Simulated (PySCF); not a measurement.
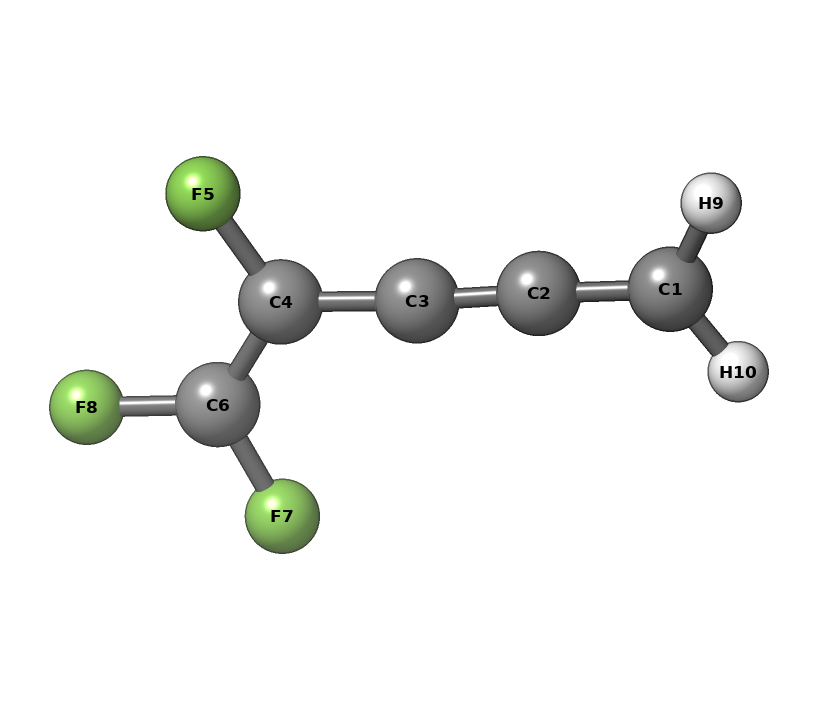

State: neutral, doublet. Computed geometry: GFN2-xTB optimisation. No frequency run is at hand to confirm it as a minimum. Method: UKS B3LYP, pcH-1 on C F H, non-relativistic (PySCF 2.14.0). Fermi-contact and spin-dipolar terms alone, no spin-orbit part.

**Which nucleus has the largest dipolar (anisotropic) hyperfine coupling?**

19F at F8: principal values −112.0, −92.3, 204.3 MHz.

List the isotropic and dipolar parts for the nuclei with the largest dipolar parts, one of each equivalent set.

```
atom  isotope  a_iso (MHz)    dipolar part (MHz)
  F8      19F         64.6  −112.0, −92.3, 204.3
  F7      19F         57.7  −100.6, −76.9, 177.5
  C1      13C         50.1    −47.7, −46.6, 94.3
  C6      13C         45.7    −38.2, −36.9, 75.1
  C3      13C         44.2    −40.9, −29.1, 70.0
  F5      19F        −19.4     −68.5, 22.0, 46.5
  C4      13C        −46.2     −25.3, 11.3, 13.9
  H9       1H        −42.4     −22.0, −0.6, 22.6
```

The PySCF run behind this (10 atoms in its input) took 32 s (wall time) on one thread of Arm Neoverse V2, with a peak memory of 0.81 GiB. The host was shared with other jobs.
